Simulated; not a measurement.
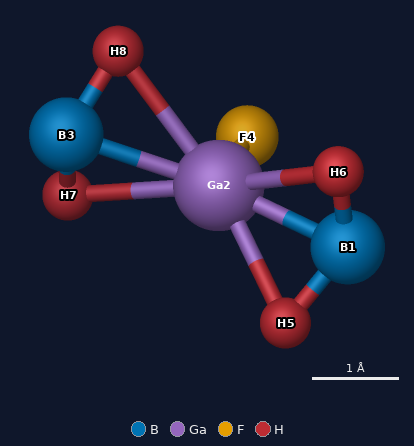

Fig. 1: The structure as given in the input (ball-and-stick view, seen at a tilt; atoms are numbered from 1 in the order of the input). Sticks mark near contacts.

Geometry relaxation of GaB2H4F

The run: geometry relaxation of GaB2H4F. Method and program: RKS PBE-D4/def2-SVP.

It belongs to a series of runs on one base structure; here: end point B relaxed. Figures and captions count atoms from 1; the log counts them from 0 in places.

## Input
```yaml
crystal:
  periodic: [false, false, false]
  atoms:
    - { symbol: B, position_ang: [-0.8631, 1.5338, 0.1963] }
    - { symbol: Ga, position_ang: [-0.1788, -0.0553, -0.2351] }
    - { symbol: B, position_ang: [1.0001, -1.5277, -0.0341] }
    - { symbol: F, position_ang: [-1.1831, -0.6862, -1.4829] }
    - { symbol: H, position_ang: [0.1702, 1.7778, -0.2651] }
    - { symbol: H, position_ang: [-1.0417, 0.9508, 1.1649] }
    - { symbol: H, position_ang: [1.09004, -1.19874, -1.19409] }
    - { symbol: H, position_ang: [-0.01438, -1.94222, 0.33186] }
basis:
  gaussian: { orbitals: def2-SVP }
hamiltonian:
  xc: pbe
  dispersion: d4
relax:
  f_tol: 0.015
  max_steps: 40
```

Launch command:
```bash
dft run input.yaml --threads 1 --pin off --max-ram 2048MiB --backend cpu --events-out ev --progress --plain --runs-dir out
```

## Output
```
The last accepted step is kept in [file] (removed where the run ends without a failure and the disk answers)
Engine: dft, aarch64-unknown-linux-gnu
Functional definition: PBE
  parameter kappa = 0.804
  parameter beta = 0.06672455060314922
  exchange = pbe_x(kappa = kappa, mu = beta*pi^2/3)
  correlation = pbe_c(beta = beta)
1043 factors; their error is unknown
mean field evaluation 1: about -56473.9156 eV, gradient 5.9e1 eV
mean field evaluation 2: about -56430.8186 eV, gradient 1.4e2 eV
mean field evaluation 4: about -56458.7584 eV, gradient 6.1e1 eV
mean field evaluation 8: about -56481.9243 eV, gradient 7.0e-3 eV
mean field evaluation 16: about -56474.9740 eV, gradient 2.0e1 eV
mean field evaluation 32: about -56481.0353 eV, gradient 6.8e0 eV
mean field -56481.88651198 eV, -2075.6710445176 hartree, gradient 1.1e-5 eV, S^2 0.000000; 4 other end points of the search recorded, 0 dependent functions left out
the calculation of the forces begins
reference -56481.88655151 eV, -2075.6710459701 hartree; 27, 27 occupied and 67, 67 virtual orbitals, 1043 factors
relax step   1: F+E_penalty+E_count = -56482.03346001 eV  Δ(F+E_penalty+E_count) = +0.000e0 eV  max|allowed force component| = 3.605e0 eV/Å  Δτ_max = 0.0000 Å  (135 SCF iters, accepted)
these checks for a lower state are left out or cut short: starts, cluster_reference, orbital_swaps, neighbouring_geometries, increment
1043 factors; their error is unknown
mean field -56483.73407272 eV, -2075.7389411224 hartree, gradient 6.4e-6 eV, S^2 0.000000; 1 other end points of the search recorded, 0 dependent functions left out
[... from here on the field's lines of each further geometry are left out, up to the last ...]
relax step   2: F+E_penalty+E_count = -56483.87657981 eV  Δ(F+E_penalty+E_count) = -1.843e0 eV  max|allowed force component| = 1.738e0 eV/Å  Δτ_max = 0.1990 Å  (83 SCF iters, accepted)
relax step   3: F+E_penalty+E_count = -56485.36645771 eV  Δ(F+E_penalty+E_count) = -1.490e0 eV  max|allowed force component| = 1.674e0 eV/Å  Δτ_max = 0.1952 Å  (43 SCF iters, accepted)
relax step   4: F+E_penalty+E_count = -56486.75325547 eV  Δ(F+E_penalty+E_count) = -1.387e0 eV  max|allowed force component| = 1.558e0 eV/Å  Δτ_max = 0.1953 Å  (35 SCF iters, accepted)
relax step   5: F+E_penalty+E_count = -56487.66409380 eV  Δ(F+E_penalty+E_count) = -9.108e-1 eV  max|allowed force component| = 1.568e0 eV/Å  Δτ_max = 0.1950 Å  (34 SCF iters, accepted)
relax step   6: F+E_penalty+E_count = -56488.08663340 eV  Δ(F+E_penalty+E_count) = -4.225e-1 eV  max|allowed force component| = 6.374e-1 eV/Å  Δτ_max = 0.1999 Å  (29 SCF iters, accepted)
relax step   7: F+E_penalty+E_count = -56488.20495178 eV  Δ(F+E_penalty+E_count) = -1.183e-1 eV  max|allowed force component| = 3.326e-1 eV/Å  Δτ_max = 0.2000 Å  (32 SCF iters, accepted)
relax step   8: F+E_penalty+E_count = -56488.27261979 eV  Δ(F+E_penalty+E_count) = -6.767e-2 eV  max|allowed force component| = 3.707e-1 eV/Å  Δτ_max = 0.1954 Å  (32 SCF iters, accepted)
relax step   9: F+E_penalty+E_count = -56488.29800130 eV  Δ(F+E_penalty+E_count) = -2.538e-2 eV  max|allowed force component| = 8.641e-2 eV/Å  Δτ_max = 0.1998 Å  (32 SCF iters, accepted)
relax step  10: F+E_penalty+E_count = -56488.30122849 eV  Δ(F+E_penalty+E_count) = -3.227e-3 eV  max|allowed force component| = 1.139e-1 eV/Å  Δτ_max = 0.1122 Å  (27 SCF iters, accepted)
relax step  11: F+E_penalty+E_count = -56488.30343277 eV  Δ(F+E_penalty+E_count) = -2.204e-3 eV  max|allowed force component| = 3.133e-2 eV/Å  Δτ_max = 0.0160 Å  (27 SCF iters, accepted)
relax step  12: F+E_penalty+E_count = -56488.30398460 eV  Δ(F+E_penalty+E_count) = -5.518e-4 eV  max|allowed force component| = 5.412e-2 eV/Å  Δτ_max = 0.0165 Å  (26 SCF iters, accepted)
relax step  13: F+E_penalty+E_count = -56488.30445554 eV  Δ(F+E_penalty+E_count) = -4.709e-4 eV  max|allowed force component| = 2.158e-2 eV/Å  Δτ_max = 0.0183 Å  (27 SCF iters, accepted)
the calculation of the forces begins
reference -56488.17841347 eV, -2075.9022676326 hartree; 27, 27 occupied and 67, 67 virtual orbitals, 1043 factors
relax step  14: F+E_penalty+E_count = -56488.30474294 eV  Δ(F+E_penalty+E_count) = -2.874e-4 eV  max|allowed force component| = 3.756e-3 eV/Å  Δτ_max = 0.0154 Å  (27 SCF iters, accepted)
1043 factors; their error is unknown
mean field evaluation 160: about -56488.1784 eV, gradient 7.8e-5 eV
```

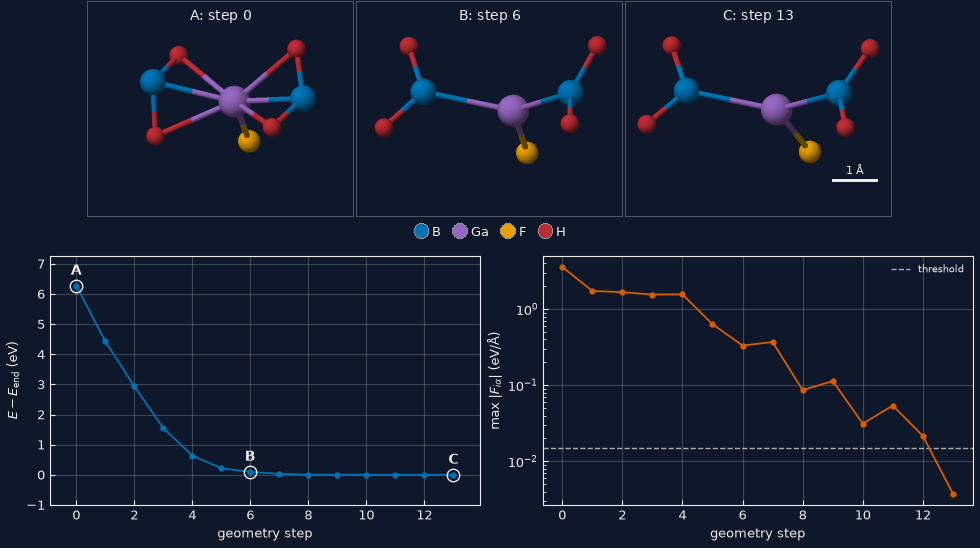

Fig. 2: Frames of the relaxation (ball-and-stick view, seen at a tilt) above the curves, on which the letters mark them (the first geometry is step 0 here and step 1 in the log).

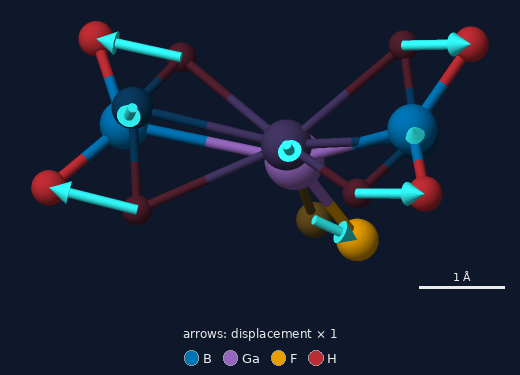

Fig. 3: Start (faint) and end (solid) with the displacements as teal arrows, at true length (ball-and-stick view, seen at a tilt). The two geometries are laid on each other by the best rigid fit. The atom that moves furthest after the best rigid fit is H7 (1.08 Å). By element the largest moves are H 1.08 Å, F 0.62 Å, B 0.48 Å, Ga 0.41 Å. Among the contacts that change: Ga2–H5 1.866 → 2.919 Å, Ga2–H6 1.928 → 2.919 Å, Ga2–H7 1.959 → 2.920 Å, Ga2–H8 1.977 → 2.918 Å. Among the angles that change: Ga2–B1–H5 75.5° → 121.7°, Ga2–B3–H8 76.5° → 121.6°, Ga2–B1–H6 79.1° → 121.7°. The energy falls by 6.271 eV in 13 geometry steps. Largest force component: 3.6 eV/Å at the start, 0.0038 eV/Å at the end. (Atoms are counted from 1 in the order of the input.)

```
mean field -56488.17837180 eV, -2075.9022661013 hartree, gradient 1.8e-5 eV, S^2 0.000000; 1 other end points of the search recorded, 0 dependent functions left out
the calculation of the forces begins
reference -56488.17841347 eV, -2075.9022676326 hartree; 27, 27 occupied and 67, 67 virtual orbitals, 1043 factors
Total energy: -56488.30478461 eV, -2075.9069116861 hartree
Atom 0 at    -0.669306     1.659230     0.400689 Å, force     0.000284     0.002032     0.001535 eV/Å
Atom 1 at    -0.446407    -0.209786    -0.505378 Å, force    -0.003072    -0.000268    -0.002372 eV/Å
Atom 2 at     0.827010    -1.860466    -0.373474 Å, force     0.001929    -0.001581     0.000756 eV/Å
Atom 3 at    -1.715108    -0.472961    -1.755813 Å, force     0.003756     0.000214     0.003004 eV/Å
Atom 4 at    -0.115002     2.651987    -0.035763 Å, force     0.000305     0.000937    -0.001082 eV/Å
Atom 5 at    -1.345350     1.807802     1.402780 Å, force    -0.002341     0.000534     0.000295 eV/Å
Atom 6 at     1.844185    -1.939697    -1.038587 Å, force    -0.000203    -0.000476    -0.002361 eV/Å
Atom 7 at     0.599237    -2.783870     0.387316 Å, force    -0.000657    -0.001393     0.000225 eV/Å
Dipole moment:     0.347578     0.072018     0.342477 e Å
```

## Trajectory as extended XYZ (Å, eV, eV/Å), 13 of the 14 frames kept, from step=1 to step=14
```
8
Properties=species:S:1:pos:R:3:forces:R:3 step=1 energy=-56482.03346
B    -0.8631    1.5338    0.1963   -1.4791   3.6049   0.7248
Ga   -0.1788   -0.0553   -0.2351    0.9122  -1.6050  -0.3489
B     1.0001   -1.5277   -0.0341    2.1631  -0.0779   0.0620
F    -1.1831   -0.6862   -1.4829   -1.6783  -1.3932  -2.3701
H     0.1702    1.7778   -0.2651    1.3890   2.0623  -0.6653
H    -1.0417    0.9508    1.1649   -1.0721   0.1030   2.4840
H     1.0900   -1.1987   -1.1941    0.9425  -0.8088  -0.7457
H    -0.0144   -1.9422    0.3319   -1.1774  -1.8854   0.8591
8
Properties=species:S:1:pos:R:3:forces:R:3 step=2 energy=-56483.87658
B    -0.8695    1.6193    0.2465    0.5701   0.5154   0.8233
Ga   -0.2447   -0.0637   -0.2954   -0.6161  -0.3422  -0.7217
B     1.0245   -1.5267   -0.0285   -0.5439   0.2737  -0.7280
F    -1.2431   -0.7423   -1.5920   -0.3057  -1.0354  -0.9929
H     0.1726    1.9617   -0.2453    0.1387   1.7382   0.0450
H    -1.0972    1.0911    1.2941   -0.7212   1.0516   1.1210
H     1.1993   -1.3531   -1.2389    0.9454  -1.0143   0.1066
H     0.0373   -2.1341    0.3411    0.5327  -1.1869   0.3466
8
Properties=species:S:1:pos:R:3:forces:R:3 step=3 energy=-56485.36646
B    -0.8349    1.6671    0.3074    1.2822  -0.8100   0.6049
Ga   -0.3329   -0.0669   -0.3685   -1.3384   0.4620  -0.8141
B     0.9832   -1.5047   -0.0611   -1.6742  -0.6456  -1.5527
F    -1.2655   -0.8506   -1.6933    0.2717  -0.6477  -0.1969
H     0.1777    2.1494   -0.2048   -0.5878   1.3537   0.6134
H    -1.1499    1.2363    1.4134   -0.3325   1.4704   0.2572
H     1.3058   -1.4852   -1.2763    0.9174  -0.8404   0.9389
H     0.0957   -2.2931    0.3650    1.4614  -0.3424   0.1495
8
Properties=species:S:1:pos:R:3:forces:R:3 step=4 energy=-56486.75326
B    -0.7746    1.6619    0.3556    0.8964  -0.1423   0.5842
Ga   -0.4294   -0.0625   -0.4418   -1.1394   0.2514  -0.8191
B     0.8746   -1.5198   -0.1560   -0.9816  -1.5585  -1.4379
F    -1.2793   -0.9449   -1.7659    0.1925  -0.2467   0.0468
H     0.1582    2.3321   -0.1386   -0.8394   0.6015   0.8291
H    -1.1900    1.3972    1.4990    0.0874   1.2043  -0.3405
H     1.4451   -1.5902   -1.2901    0.3247  -0.4826   1.3850
H     0.1747   -2.4216    0.4197    1.4594   0.3729  -0.2477
8
Properties=species:S:1:pos:R:3:forces:R:3 step=5 energy=-56487.66409
B    -0.7255    1.6590    0.3896    0.3804   0.7073   0.5800
Ga   -0.5183   -0.0612   -0.5133   -0.4467  -0.1072  -0.4264
B     0.7573   -1.5910   -0.2800    0.3020  -1.5682  -0.6279
F    -1.3237   -0.9921   -1.8231   -0.1517  -0.0474  -0.1152
H     0.1068    2.4924   -0.0402   -0.7159  -0.0830   0.6186
H    -1.2066    1.5752    1.5386    0.2645   0.5856  -0.5929
H     1.5896   -1.6985   -1.2494   -0.5210  -0.2009   1.2689
H     0.2996   -2.5315    0.4596    0.8884   0.7138  -0.7052
8
Properties=species:S:1:pos:R:3:forces:R:3 step=6 energy=-56488.08663
B    -0.7104    1.6742    0.3920    0.1584   0.6374   0.3403
Ga   -0.5419   -0.0763   -0.5664   -0.0757  -0.5612  -0.1787
B     0.7417   -1.6701   -0.3490    0.4061  -0.6133  -0.1166
F    -1.4692   -0.9694   -1.8336   -0.1259   0.2615  -0.0013
H     0.0446    2.5887    0.0763   -0.2263  -0.0525   0.0321
H    -1.2155    1.7399    1.5060   -0.0356   0.0292  -0.2028
H     1.6908   -1.8181   -1.1252   -0.2358   0.0298   0.2924
H     0.4391   -2.6167    0.3816    0.1348   0.2691  -0.1655
8
Properties=species:S:1:pos:R:3:forces:R:3 step=7 energy=-56488.20495
B    -0.6867    1.6654    0.4001   -0.0325   0.2328   0.1916
Ga   -0.5573   -0.1495   -0.5282    0.0757  -0.2772  -0.3326
B     0.7664   -1.7338   -0.3642    0.2390  -0.3157   0.1057
F    -1.5817   -0.8064   -1.8615   -0.1076   0.2443   0.1107
H     0.0305    2.5915    0.0556   -0.1067  -0.0164  -0.0086
H    -1.2640    1.7799    1.4693   -0.0111   0.0578  -0.0812
H     1.7471   -1.8378   -1.0928   -0.1426   0.0105   0.1302
H     0.5249   -2.6571    0.4035    0.0859   0.0640  -0.1159
8
Properties=species:S:1:pos:R:3:forces:R:3 step=9 energy=-56488.29800
B    -0.6785    1.6401    0.4003    0.0583   0.0015   0.0864
Ga   -0.4757   -0.2101   -0.5451   -0.0147  -0.0026  -0.0497
B     0.8032   -1.8501   -0.3642    0.0495   0.0283   0.0595
F    -1.6856   -0.4563   -1.8536   -0.0220  -0.0031   0.0259
H    -0.1706    2.6473   -0.0595   -0.0210   0.0037  -0.0042
H    -1.2381    1.7521    1.4787   -0.0302   0.0135  -0.0672
H     1.8174   -1.9418   -1.0312    0.0021  -0.0172  -0.0198
H     0.6072   -2.7290    0.4561   -0.0220  -0.0243  -0.0308
8
Properties=species:S:1:pos:R:3:forces:R:3 step=10 energy=-56488.30123
B    -0.6558    1.6433    0.4058   -0.1103   0.0247  -0.0927
Ga   -0.4743   -0.2157   -0.5324    0.0634   0.0207   0.0756
B     0.8264   -1.8417   -0.3609   -0.0736  -0.0710  -0.1139
F    -1.7376   -0.4772   -1.7856    0.0142   0.0021   0.0147
H    -0.1036    2.6350   -0.0361    0.0306  -0.0032   0.0287
H    -1.3213    1.7917    1.4147    0.0281  -0.0041   0.0248
H     1.8458   -1.9175   -1.0229    0.0261   0.0159   0.0288
H     0.5995   -2.7658    0.3991    0.0215   0.0148   0.0340
8
Properties=species:S:1:pos:R:3:forces:R:3 step=11 energy=-56488.30343
B    -0.6664    1.6476    0.3972    0.0012  -0.0116   0.0104
Ga   -0.4723   -0.2129   -0.5364   -0.0281  -0.0001   0.0197
B     0.8214   -1.8456   -0.3704   -0.0070  -0.0065  -0.0146
F    -1.7415   -0.4874   -1.7835    0.0313   0.0111   0.0233
H    -0.0915    2.6344   -0.0256   -0.0079   0.0125  -0.0042
H    -1.3195    1.7906    1.4166    0.0033  -0.0034  -0.0284
H     1.8499   -1.9137   -1.0191    0.0028  -0.0090   0.0008
H     0.5993   -2.7607    0.4028    0.0043   0.0069  -0.0072
8
Properties=species:S:1:pos:R:3:forces:R:3 step=12 energy=-56488.30398
B    -0.6644    1.6486    0.3968   -0.0419   0.0086   0.0541
Ga   -0.4640   -0.2133   -0.5250   -0.0197  -0.0009  -0.0057
B     0.8230   -1.8489   -0.3723   -0.0016  -0.0382   0.0113
F    -1.7362   -0.4782   -1.7709    0.0194   0.0031   0.0139
H    -0.0985    2.6374   -0.0313    0.0045   0.0204  -0.0053
H    -1.3292    1.7938    1.4100    0.0266  -0.0025  -0.0467
H     1.8505   -1.9192   -1.0219    0.0055  -0.0057  -0.0056
H     0.5980   -2.7681    0.3963    0.0072   0.0152  -0.0160
8
Properties=species:S:1:pos:R:3:forces:R:3 step=13 energy=-56488.30446
B    -0.6658    1.6529    0.3986   -0.0003   0.0216  -0.0064
Ga   -0.4549   -0.2131   -0.5136    0.0101   0.0079  -0.0061
B     0.8248   -1.8563   -0.3737    0.0140  -0.0134   0.0039
F    -1.7262   -0.4684   -1.7615   -0.0034  -0.0059  -0.0038
H    -0.1128    2.6472   -0.0371   -0.0008  -0.0092   0.0014
H    -1.3343    1.7982    1.4053   -0.0101   0.0053   0.0151
H     1.8501   -1.9314   -1.0270   -0.0069   0.0013  -0.0052
H     0.5983   -2.7768    0.3908   -0.0026  -0.0076   0.0010
8
Properties=species:S:1:pos:R:3:forces:R:3 step=14 energy=-56488.30474
B    -0.6693    1.6592    0.4007    0.0003   0.0020   0.0015
Ga   -0.4464   -0.2098   -0.5054   -0.0031  -0.0003  -0.0024
B     0.8270   -1.8605   -0.3735    0.0019  -0.0016   0.0008
F    -1.7151   -0.4730   -1.7558    0.0038   0.0002   0.0030
H    -0.1150    2.6520   -0.0358    0.0003   0.0009  -0.0011
H    -1.3454    1.8078    1.4028   -0.0023   0.0005   0.0003
H     1.8442   -1.9397   -1.0386   -0.0002  -0.0005  -0.0024
H     0.5992   -2.7839    0.3873   -0.0007  -0.0014   0.0002
```

## Key numbers

```csv
quantity,value
outcome,converged
total energy,−56488.3048 eV
mean-field energy,−56488.1784 eV
largest force (length of the vector) at the end,0.005 eV/Å
hardware,"1 thread of Arm Neoverse N1, 16 GiB of memory available, shared host"
wall time,78 s
peak memory,0.19 GiB
```
